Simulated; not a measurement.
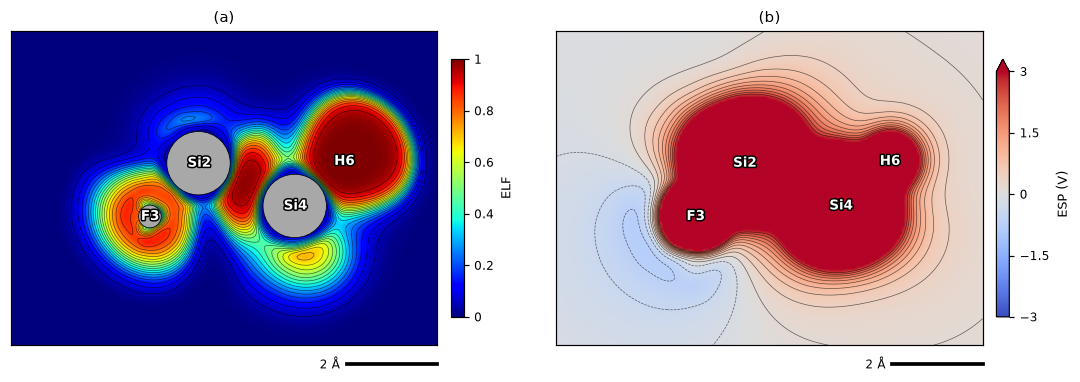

F₂H₃Si₂ (SMILES F[SiH](F)[SiH2]) (doublet). (a) electron localisation function; (b) electrostatic potential on the plane of atoms F3, Si2 and Si4. Grey discs cover the atomic cores in the ELF map.

Geometry: PBE0-D4/def2-TZVP.

All numbers below come from UKS PBE0-D4/def2-TZVPP.

```xyz
7

F    -0.3755   -1.5788    1.2059
Si    0.6004   -0.6454    0.3610
F     1.2595   -1.5774   -0.7486
Si   -0.5175    1.0895   -0.7063
H     1.6704   -0.1864    1.2745
H    -0.9879    2.1550    0.2171
H    -1.5881    0.6754   -1.6493
```

### What does the map show?

The section cuts through Si, F and H sites. Si–F (1.59 Å): the ELF peaks at about 0.85 in the valence shell of F, 0.6 Å from its nucleus, and is about 0.55 at the midpoint. Si–Si (2.32 Å): the ELF peaks at about 1 between the atoms; a shared electron pair. Si–H (1.49 Å): the ELF climbs to about 1 towards the hydrogen, as it does in any bond to H. The ELF also peaks beside F3, away from the bonds: non-bonding electrons, paired or unpaired. Outside the dense part of the molecule the potential is most negative (−0.8 V) near F3.

A run of the PBE0-D4/def2-TZVPP single point behind this (7 atoms in its input) needed 3.7 s on 2 threads of AMD EPYC 7R13. Command: `dft run in.yaml --threads 2 --pin off --events-out ev --progress --plain --max-ram 22528MiB --backend cpu`. The host was shared, so the time is rough. The program was a development build.
